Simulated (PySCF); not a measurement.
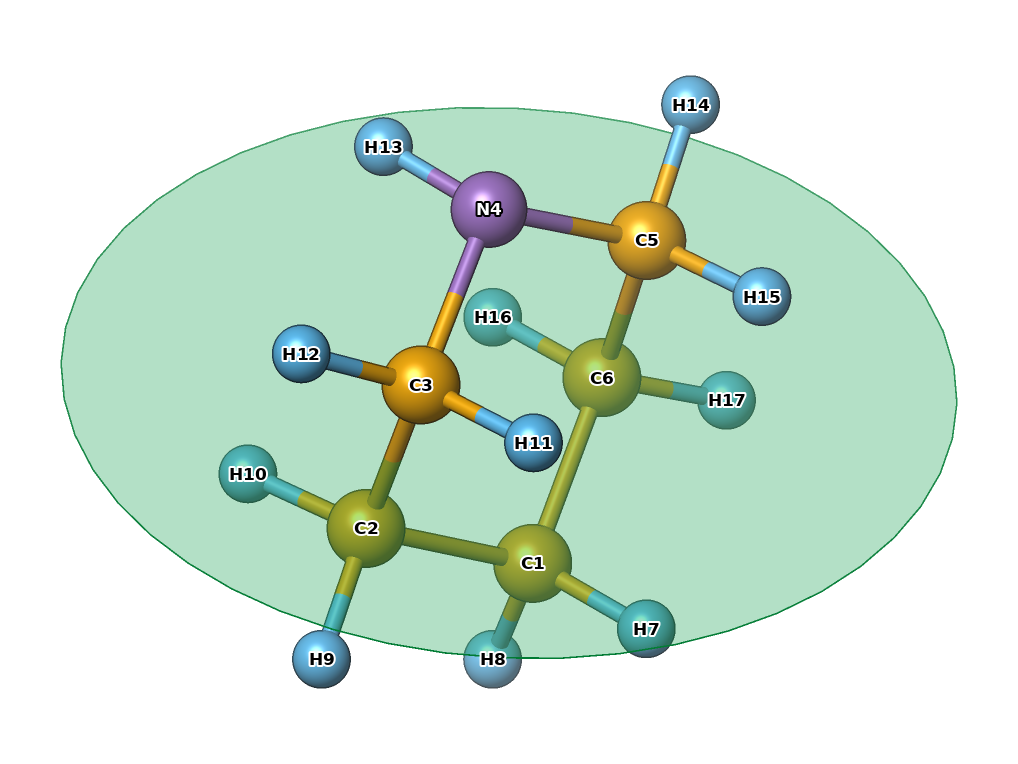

A disc through the centre of mass is drawn in. Distant atoms are faded towards the background colour. Computed geometry: GFN2-xTB optimisation. No frequency run is at hand to confirm it as a minimum.

Is the plane of the disc a mirror plane of the structure?

Answer. No. The point group is Cs, with 1 mirror plane, and this plane isn't one of its mirror planes.

Cost: the B3LYP/pcJ-1 indirect spin-spin coupling run behind this (17 atoms in its input) needed 48 s of wall time on one thread (processor not recorded).
